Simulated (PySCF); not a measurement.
Single-point calculation, with input and output: MgSe

The run: single-point calculation of MgSe. Method and program: RKS-pbesol/cc-pvdz, gradient (PySCF 2.14.0).

The run did not end well. Figures and captions count atoms from 1; the log counts them from 0 in places.

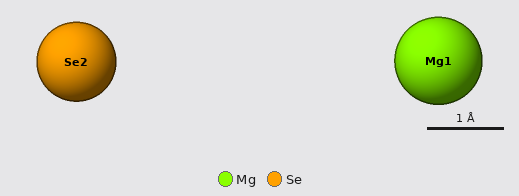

The structure as given in the input (ball-and-stick view, seen at a tilt; atoms are numbered from 1 in the order of the input).

## Input
```python
from pyscf import gto, dft

mol = gto.M(
    atom='Mg 0 0 0; Se 0 0 4.824',
    basis='cc-pvdz',
    charge=0,
    spin=0,
    verbose=3,
)
mf = dft.RKS(mol, xc='pbesol')
mf = mf.density_fit(auxbasis='def2-universal-jkfit')
mf.kernel()
g = mf.nuc_grad_method()
g.grid_response = True
g.kernel()
mf.dip_moment()
print('orbital energies (hartree):', mf.mo_energy[..., max(0, mol.nelec[1]-3):mol.nelec[0]+3].round(4))
```

Command:
```bash
OMP_NUM_THREADS=1 python input.py
```

## What the program printed
```
SCF not converged.
SCF energy = -2598.46330869712
--------------- DFRKS gradients ---------------
         x                y                z
0 Mg    -0.0000000000    -0.0000000000    -0.0345642595
1 Se     0.0000000000     0.0000000000     0.0345642595
----------------------------------------------
Dipole moment(X, Y, Z, Debye): -0.00000, -0.00000, -40.67306
orbital energies (hartree): [-0.2074 -0.2028 -0.199  -0.1844 -0.0579 -0.0577]
```

## What the run reported

```tsv
quantity	value
outcome	not converged
SCF energy	−2598.463309 hartree
dipole moment	40.67 D
hardware	1 CPU thread, shared host
wall time	21 s
```

## Diagnosis

The run did not converge. Its last values aren't those of a finished run.

Hardware: one thread of AMD EPYC 7R43. The machine was shared with other jobs.
